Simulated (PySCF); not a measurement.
## Atomic calculation, with input and output: P

P, configuration 1s2 2s2 2p6 3s1 3p4, multiplicity 2. Computed at this level: unrestricted CAM-B3LYP, x2c-QZVPPall, spin-free X2C-1e, Gaussian nucleus (PySCF).

**Input file**
```python
from pyscf import gto, scf, dft, mp, cc
import basis_set_exchange as bse
mol = gto.M(atom="P 0 0 0", charge=0, spin=1, symmetry="D2h",
            basis=gto.basis.parse(bse.get_basis("x2c-QZVPPall", elements=["P"], fmt="nwchem")),
            nucmod="G")
mf = dft.UKS(mol, xc="CAMB3LYP").sfx2c1e()
mf.irrep_nelec = {'Ag': (2, 3), 'B1u': (2, 1), 'B2u': (2, 2), 'B3u': (2, 1)}
mf.kernel()
```

The script is an equivalent of what the driver set up; the driver started from orbitals of its own, so the log can be shorter than this script's would be, and it computed the properties (radii, ⟨L²⟩, response) afterwards. It held the occupations shell by shell, which the script's counts by irreducible representation don't always enforce.

**Output (extracts)**
```
damping factor = 0
level_shift factor = 0
DIIS = <class 'pyscf.scf.diis.CDIIS'>
diis_start_cycle = 1
diis_space = 10
diis_damp = 0
SCF conv_tol = 1e-09
SCF conv_tol_grad = None
number electrons alpha = 8  beta = 7
XC functionals = CAMB3LYP
    T. Yanai, D. P. Tew, and N. C. Handy.,  Chem. Phys. Lett. 393, 51 (2004)
cycle= 1 E= -341.709842481627  delta_E= -0.0124  |g|= 0.026  |ddm|= 0.132
cycle= 2 E= -341.710227609156  delta_E= -0.000385  |g|= 0.0136  |ddm|= 0.0412
cycle= 3 E= -341.710280075393  delta_E= -5.25e-05  |g|= 0.00241  |ddm|= 0.00879
cycle= 4 E= -341.710287543818  delta_E= -7.47e-06  |g|= 0.000691  |ddm|= 0.00498
cycle= 5 E= -341.71028827089  delta_E= -7.27e-07  |g|= 0.00011  |ddm|= 0.0019
cycle= 6 E= -341.710288291694  delta_E= -2.08e-08  |g|= 1.85e-05  |ddm|= 0.00031
cycle= 7 E= -341.710288292273  delta_E= -5.8e-10  |g|= 1.54e-06  |ddm|= 4.96e-05
converged SCF energy = -341.710288292273  <S^2> = 1.7513197  2S+1 = 2.8293601
```

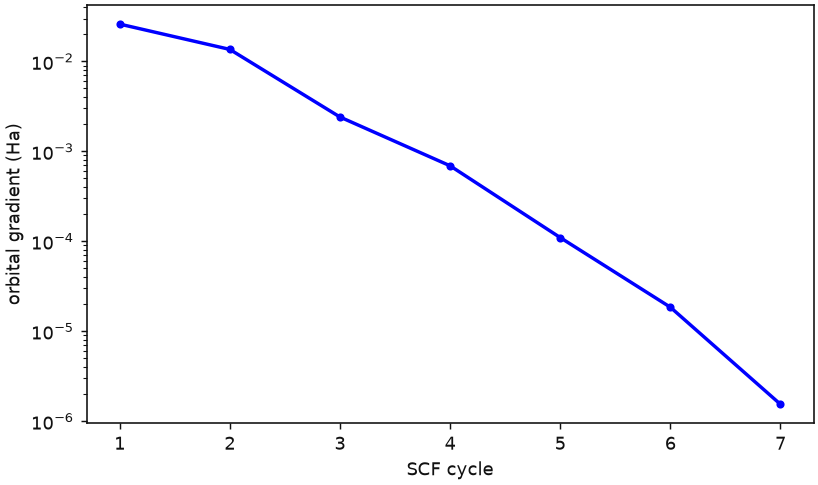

Fig. 1: Convergence: orbital gradient against the SCF cycle. The residual falls at every step. It goes from 0.026 to 1.5×10⁻⁶ in 7 steps.

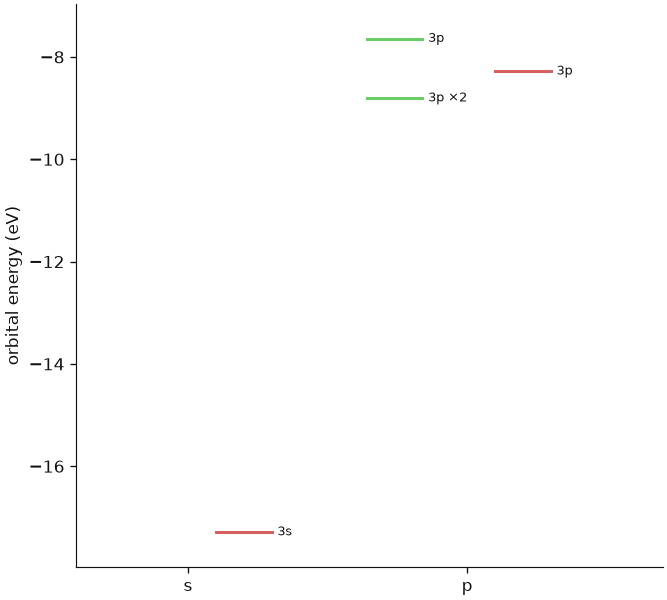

Fig. 2: Orbital energies of the mean field, from the top down to −17.3 eV, by angular momentum, α spin at the left of each column and β at the right; ×n counts the orbitals under one label. Empty levels that the record names by l alone aren't drawn. The highest filled orbital is 3p α at −7.64 eV, the lowest empty one s α at −13.0 eV.

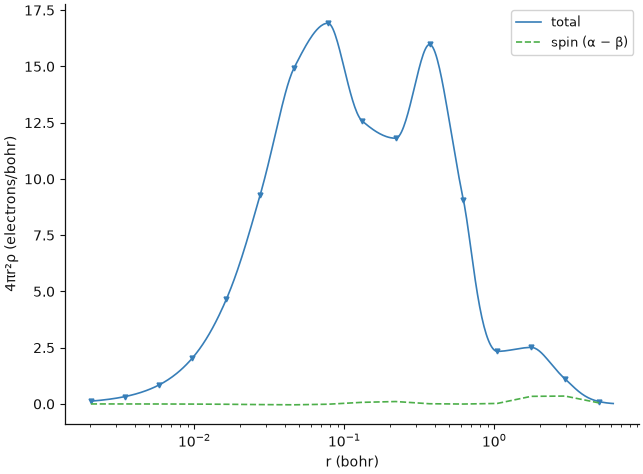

Fig. 3: Spherically averaged radial density 4πr²ρ of the mean field and its spin part; markers are the stored points, which are sparse, and the line is a monotone interpolation between them. The largest stored value is 16.9 electrons/bohr at r = 0.078 bohr. Root-mean-square radii of the shells: 1s 0.120, 2p 0.543, 2s 0.567, 3s 2.02, 3p 2.54 bohr.

**Key numbers**

| quantity | value |
| --- | --- |
| outcome | converged |
| total energy | −341.710288 hartree |
| ⟨S²⟩ | 1.751 |
| ⟨L²⟩ | 2.02 |
| SCF iterations | 7 |
| hardware | 1 CPU thread, shared host |
| CPU time | 0.91 s (integrals apart) |

**Notes**

The driver held the occupations shell by shell, and empty s levels lie below the filled 3p. This is not the ground configuration of the species. ⟨S²⟩ is 1.75 where a pure state of this multiplicity has 0.75, so the determinant is spin-contaminated.
